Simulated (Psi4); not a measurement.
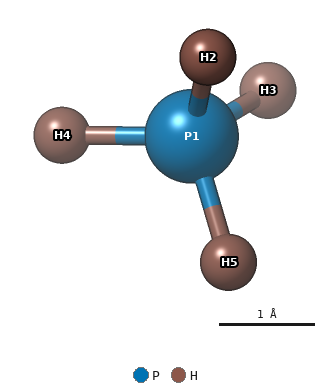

**Figure 1.** The structure as given in the input (ball-and-stick view, seen at a tilt; atoms are numbered from 1 in the order of the input). Bond lengths as drawn: H–P 1.42 Å.

Excited-state calculation of PH4 (charge +1)

- system: PH4 (phosphonium), charge +1, SMILES [PH4+]
- method: TDDFT (BP86)/pcseg-1, RKS (Psi4 1.11)

The geometry was optimised with BP86/pcseg-1.

Input file (calc.inp)
```python
memory 1600 MB

molecule {
  1 1
  P
  H 1 1.419641
  H 1 1.419644 2 109.47096
  H 1 1.419643 2 109.46775 3 -120.00126
  H 1 1.419642 2 109.47242 4 -119.99743
  units angstrom
  symmetry c1
}

set {
  basis pcseg-1
  save_jk true
}

from psi4.driver.procrouting.response.scf_response import tdscf_excitations
result, w = energy('bp86', return_wfn=True)
states = tdscf_excitations(w, states=4, tda=False)
```

Hardware: 1 thread of Intel Xeon (Granite Rapids), 128 GiB of memory available, shared host.

Command:
```bash
psi4 -n 1 calc.inp calc.out
```

The program's output
```
Psi4 1.11 release

  Memory set to   1.490 GiB by Python driver.

   => Loading Basis Set <=

    Name: PCSEG-1
    Role: ORBITAL
    Keyword: BASIS

         ---------------------------------------------------------
                                   SCF
                              RKS Reference
                        1 Threads,   1525 MiB Core
         ---------------------------------------------------------

  ==> Geometry <==

    Molecular point group: c1
    Full point group: C1

    Geometry (in Angstrom), charge = 1, multiplicity = 1:

       Center              X                  Y                   Z               Mass
    ------------   -----------------  -----------------  -----------------  -----------------
         P            0.000001001950     0.000001664228    -0.000001645318    30.973761998420
         H            0.000001001950     0.000001664228     1.419639354682     1.007825032230
         H            0.000001001950     1.338457015862    -0.473210223450     1.007825032230
         H           -1.159142758087    -0.669264285961    -0.473134902377     1.007825032230
         H            1.159109960983    -0.669245541291    -0.473243662851     1.007825032230

  Running in c1 symmetry.

  Rotational constants: A =      3.11239  B =      3.11235  C =      3.11223 [cm^-1]
  Rotational constants: A =  93307.12469  B =  93305.83184  C =  93302.31686 [MHz]
  Nuclear repulsion =   23.734816240974077

  Charge       = 1
  Multiplicity = 1
  Electrons    = 18
  Nalpha       = 9
  Nbeta        = 9

  ==> Algorithm <==

  SCF Algorithm Type is DF.
  DIIS enabled.
  MOM disabled.
  Fractional occupation disabled.
  Guess Type is SAD.
  Energy threshold   = 1.00e-06
  Density threshold  = 1.00e-06
  Integral threshold = 1.00e-12

  ==> Primary Basis <==

  Basis Set: PCSEG-1
    Blend: PCSEG-1
    Number of shells: 20
    Number of basis functions: 38
    Number of Cartesian functions: 39
    Spherical Harmonics?: true
    Max angular momentum: 2

  ==> DFT Potential <==

   => LibXC <=

    Version 7.1.2

   => Composite Functional: BP86 <=

    BP86 GGA Exchange-Correlation Functional

    Deriv               =              1
    GGA                 =           TRUE
    Meta                =          FALSE

    Exchange Hybrid     =          FALSE
    MP2 Hybrid          =          FALSE

   => Exchange Functionals <=

    1.0000     XC_GGA_X_B88

   => Correlation Functionals <=

    1.0000     XC_GGA_C_P86

   => LibXC Density Thresholds  <==

    XC_GGA_C_P86:  1.00E-15
    XC_GGA_X_B88:  1.00E-15

   => Molecular Quadrature <=

    Radial Scheme          =       TREUTLER
    Pruning Scheme         =           NONE
    Nuclear Scheme         =       TREUTLER

    Blocking Scheme        =         OCTREE
    BS radius alpha        =              1
    Pruning alpha          =              1
    Radial Points          =             75
    Spherical Points       =            302
    Total Points           =         109536
    Total Blocks           =            866
    Max Points             =            256
    Max Functions          =             38
    Weights Tolerance      =       1.00E-15

   => Loading Basis Set <=

    Name: (PCSEG-1 AUX)
    Role: JKFIT
    Keyword: DF_BASIS_SCF

  ==> Integral Setup <==

  DFHelper Memory: AOs need 0.003 GiB; user supplied 1.003 GiB.
  SCF_SUBTYPE=INCORE selected. In-core MEM_DF algorithm will be used.
  Using in-core AOs.

  ==> MemDFJK: Density-Fitted J/K Matrices <==

    J tasked:                   Yes
    K tasked:                    No
    wK tasked:                   No
    Memory [MiB]:              1027
    Algorithm:                 Core
    Schwarz Cutoff:           1E-12
    Mask sparsity (%):       0.0000
    Fitting Condition:        1E-10

   => Auxiliary Basis Set <=

  Basis Set: (PCSEG-1 AUX)
    Blend: DEF2-UNIVERSAL-JKFIT
    Number of shells: 62
    Number of basis functions: 200
    Number of Cartesian functions: 235
    Spherical Harmonics?: true
    Max angular momentum: 4

  Cached 100.0% of DFT collocation blocks in 0.114 [GiB].

  Minimum eigenvalue in the overlap matrix is 1.6710764811E-02.
  Reciprocal condition number of the overlap matrix is 3.8698185871E-03.
    Using symmetric orthogonalization.

  ==> Pre-Iterations <==

  SCF Guess: Superposition of Atomic Densities via on-the-fly atomic UHF (no occupation information).

   -------------------------
    Irrep   Nso     Nmo
   -------------------------
     A         38      38
   -------------------------
    Total      38      38
   -------------------------

  ==> Iterations <==

                           Total Energy        Delta E     RMS |[F,P]|

   @DF-RKS iter SAD:  -343.58603647318290   -3.43586e+02   0.00000e+00
   @DF-RKS iter   1:  -343.45815514494791    1.27881e-01   3.39508e-03 ADIIS/DIIS
   @DF-RKS iter   2:  -343.46173923026060   -3.58409e-03   2.83229e-03 ADIIS/DIIS
   @DF-RKS iter   3:  -343.46961364035946   -7.87441e-03   3.12853e-04 ADIIS/DIIS
   @DF-RKS iter   4:  -343.46971670708876   -1.03067e-04   9.68236e-06 DIIS
   @DF-RKS iter   5:  -343.46971680376805   -9.66793e-08   7.67620e-07 DIIS
  Energy and wave function converged.

  ==> Post-Iterations <==

   Electrons on quadrature grid:
      Ntotal   =   18.0000010038 ; deviation = 1.004e-06

    Orbital Energies [Eh]
    ---------------------

    Doubly Occupied:

       1A    -76.667347     2A     -6.639238     3A     -4.857934
       4A     -4.857934     5A     -4.857934     6A     -0.899015
       7A     -0.651590     8A     -0.651587     9A     -0.651581

    Virtual:

      10A     -0.253222    11A     -0.253212    12A     -0.253210
      13A     -0.236167    14A     -0.042095    15A     -0.042093
      16A     -0.042091    17A      0.118974    18A      0.187115
      19A      0.187122    20A      0.187124    21A      0.196590
      22A      0.196593    23A      0.226264    24A      0.612092
      25A      0.612097    26A      0.612106    27A      1.398620
      28A      1.398626    29A      1.398634    30A      1.641779
      31A      1.641792    32A      1.641799    33A      1.710399
      34A      1.710418    35A      1.872391    36A      2.252403
      37A      2.252409    38A      2.252413

    Final Occupation by Irrep:
              A
    DOCC [     9 ]
    NA   [     9 ]
    NB   [     9 ]

  @DF-RKS Final Energy:  -343.46971680376805

   => Energetics <=

    Nuclear Repulsion Energy =             23.7348162409740766
    One-Electron Energy =                -515.5667177812691762
    Two-Electron Energy =                 172.8154782308981510
    DFT Exchange-Correlation Energy =     -24.4532934943710991
    Empirical Dispersion Energy =           0.0000000000000000
    VV10 Nonlocal Energy =                  0.0000000000000000
    Total Energy =                       -343.4697168037680512

Computation Completed

Properties will be evaluated at   0.000000,   0.000000,   0.000000 [a0]

Properties computed using the SCF density matrix

 Multipole Moments:

 ------------------------------------------------------------------------------------
     Multipole            Electronic (a.u.)      Nuclear  (a.u.)        Total (a.u.)
 ------------------------------------------------------------------------------------

 L = 1.  Multiply by 2.5417464519 to convert [e a0] to [Debye]
 Dipole X            :          0.0000347           -0.0000298            0.0000049
 Dipole Y            :          0.0000561           -0.0000495            0.0000067
 Dipole Z            :         -0.0000548            0.0000489           -0.0000059
 Magnitude           :                                                    0.0000101

 ------------------------------------------------------------------------------------

	total time  =          1 seconds =       0.02 minutes

******************************************************************************************
**********                               WARNING                                **********
**********       The names of excited state variables changed between 1.5       **********
**********     and 1.6. For a quick solution, remove the symmetry specifier     **********
**********   from the variable name. For full details, see 'Notes on Psivars'   **********
**********                        in the documentation.                         **********
******************************************************************************************

         ---------------------------------------------------------
                         TDSCF excitation energies
         ---------------------------------------------------------

  ==> Options <==

     Residual threshold  : 1.0000e-04
     Initial guess       : denominators
     Reference           : RHF
     Solver type         : RPA (Hamiltonian)

  ==> Requested Excitations <==

      4 singlet states with A symmetry

  ==> Seeking the lowest 4 singlet states with A symmetry

                        Generalized Hamiltonian Solver

  ==> Options <==

    Max number of iterations        = 60
    Eigenvector tolerance           = 1.0000e-04
    Max number of expansion vectors = 800

  => Iterations <=
                              Max[D[value]]     Max[|R|]   # vectors
  HamiltonianSolver iter   1:   4.12888e-01  7.67902e-02     16
  HamiltonianSolver iter   2:   1.96031e-03  1.76880e-02     20
  HamiltonianSolver iter   3:   3.08290e-05  5.84724e-03     28
  HamiltonianSolver iter   4:   4.20453e-06  1.90713e-03     36
  HamiltonianSolver iter   5:   2.85222e-07  7.59983e-04     44
  HamiltonianSolver iter   6:   8.93246e-08  7.07950e-04     48
  HamiltonianSolver iter   7:   1.12279e-07  6.76318e-04     50
  HamiltonianSolver iter   8:   5.75060e-08  2.65598e-04     52
  HamiltonianSolver iter   9:   6.33411e-09  9.01580e-05     54      Converged

******************************************************************************************
**********                               WARNING                                **********
**********  Length-gauge rotatory strengths are **NOT** gauge-origin invariant  **********
******************************************************************************************

                                    Excitation Energy         Total Energy        Oscillator Strength             Rotatory Strength
     #   Sym: GS->ES (Trans)        au              eV              au          au (length)    au (velocity)    au (length)    au (velocity)
    ---- -------------------- --------------- --------------- --------------- --------------- --------------- --------------- ---------------
     1        A->A (1 A)       0.40076         10.90534       -343.06895       0.0000          0.0000          0.0000          0.0000
     2        A->A (1 A)       0.40077         10.90541       -343.06895       0.0000          0.0000         -0.0000         -0.0000
     3        A->A (1 A)       0.40077         10.90564       -343.06894       0.0000          0.0000         -0.0000         -0.0000
     4        A->A (1 A)       0.41089         11.18094       -343.05883       0.0000          0.0000         -0.0000         -0.0000

Contributing excitations and de-excitations
Only contributions with abs(coeff) > 1.00e-01 will be printed:

Excited State    1 (1 A):   0.40076 au   113.69 nm f = 0.0000
  Sums of squares: Xssq =  1.000071e+00; Yssq =  7.092172e-05; Xssq - Yssq =  1.000000e+00
      8a  ->  10a     0.701000 (49.140%)
      9a  ->  11a    -0.693673 (48.118%)
      9a  ->  12a    -0.112514 ( 1.266%)

Excited State    2 (1 A):   0.40077 au   113.69 nm f = 0.0000
  Sums of squares: Xssq =  1.000071e+00; Yssq =  7.092913e-05; Xssq - Yssq =  1.000000e+00
      7a  ->  10a    -0.704586 (49.644%)
      9a  ->  11a    -0.108239 ( 1.172%)
      9a  ->  12a     0.696036 (48.447%)

Excited State    3 (1 A):   0.40077 au   113.69 nm f = 0.0000
  Sums of squares: Xssq =  1.000071e+00; Yssq =  7.092779e-05; Xssq - Yssq =  1.000000e+00
      7a  ->  11a    -0.701368 (49.192%)
      8a  ->  12a     0.699864 (48.981%)

Excited State    4 (1 A):   0.41089 au   110.89 nm f = 0.0000
  Sums of squares: Xssq =  1.000580e+00; Yssq =  5.803615e-04; Xssq - Yssq =  1.000000e+00
      7a  ->  10a     0.255089 ( 6.507%)
      7a  ->  12a    -0.327042 (10.696%)
      8a  ->  10a    -0.335409 (11.250%)
      8a  ->  11a    -0.339898 (11.553%)
      9a  ->  10a     0.670730 (44.988%)
      9a  ->  11a    -0.324088 (10.503%)
      9a  ->  12a     0.199958 ( 3.998%)

******************************************************************************************
**********                               WARNING                                **********
**********       The names of excited state variables changed between 1.5       **********
**********     and 1.6. For a quick solution, remove the symmetry specifier     **********
**********   from the variable name. For full details, see 'Notes on Psivars'   **********
**********                        in the documentation.                         **********
******************************************************************************************

    Psi4 run time: 0:00:04.71
```

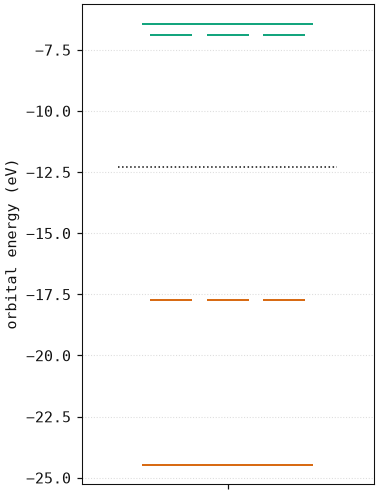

**Figure 2.** Orbital energies near the frontier; the dotted line parts filled from empty levels, and levels within 0.02 eV of each other stand side by side. Highest filled −17.73 eV, lowest empty −6.89 eV, 10.84 eV apart.

Summary

- outcome: converged
- total energy: −343.469717 hartree
- basis functions: 38
- HOMO: −17.73 eV
- LUMO: −6.89 eV
- lowest excitation: 10.91 eV
- wall time: 6 s
- peak memory: 0.33 GiB
